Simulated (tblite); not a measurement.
## Relaxed scan, with input and output: C₅H₁₃BO₂Si

The run: relaxed scan of C₅H₁₃BO₂Si, SMILES C=C([SiH3])CB(OC)OC. Method and program: GFN2-xTB relaxed scan under a harmonic restraint, gas phase (tblite 0.8.0).

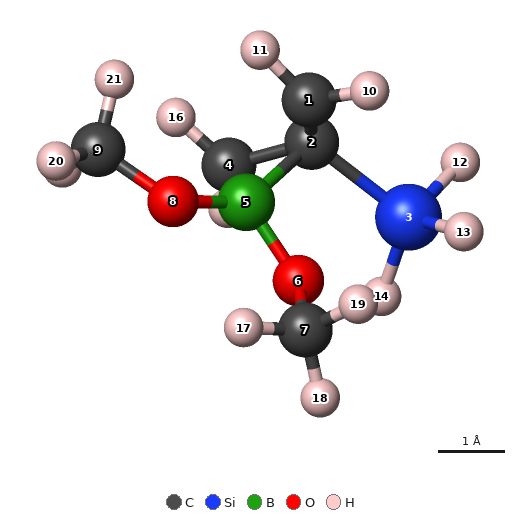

Figure 1. The input geometry (ball-and-stick view, seen at a tilt; atoms are numbered from 1 in the order of the input). Bond lengths as drawn: B–C 1.77 Å, B–O 1.40 to 1.43 Å, C–C 1.40 to 1.42 Å, C–H 1.08 to 1.10 Å, C–O 1.40 to 1.41 Å, C–Si 1.90 Å and H–Si 1.46 to 1.48 Å.

Input file:
```
{"job": {"xc": "GFN2-xTB", "basis": "xTB", "coordinate": [["d", [4, 3], 1], ["d", [4, 0], -1]], "kind": "drive"}, "charge": 0, "multiplicity": 1}
C      0.417546    -0.395483     1.578360
C      1.328860     0.147911     0.663864
Si     2.289461    -1.043751    -0.459142
C      0.994733     1.424905     0.141153
B     -0.306084     0.174921    -0.002764
O     -0.088922    -0.707536    -1.109974
C     -1.102102    -1.576157    -1.558826
O     -1.625604     0.615156     0.154165
C     -2.018429     1.774489     0.829731
H      0.532523    -1.424287     1.881617
H     -0.054896     0.227287     2.327046
H      3.628662    -1.027427     0.169424
H      1.799710    -2.413916    -0.361142
H      2.420992    -0.525019    -1.812438
H      1.561511     1.795162    -0.697615
H      0.636621     2.197586     0.809647
H     -2.081142    -1.112373    -1.437401
H     -0.921350    -1.787466    -2.613217
H     -1.077567    -2.514361    -0.994153
H     -3.109416     1.785973     0.831871
H     -1.659840     1.782529     1.865972
H     -1.650122     2.673383     0.321962
```

The first line tells a small driver script what to run in tblite; the rest is the geometry in Å.

Machine: 1 CPU thread, shared host.

Command:
```bash
OMP_NUM_THREADS=1 python <driver script> task.json out
```

What the program printed:
```
point  coordinate     E/eV
  0      0.190     -773.25163
  1      0.366     -773.47240
  2      0.531     -773.71654
  3      0.683     -773.93567
  4      0.831     -774.13961
  5      0.974     -774.28644
  6      1.121     -774.39372
  7      1.270     -774.46700
```

Results in brief:

| quantity | value |
| --- | --- |
| outcome | converged |
| wall time | 3.3 s |
| peak memory | 0.19 GiB |

Hardware: one thread of Arm Neoverse V1. The machine was shared with other jobs.
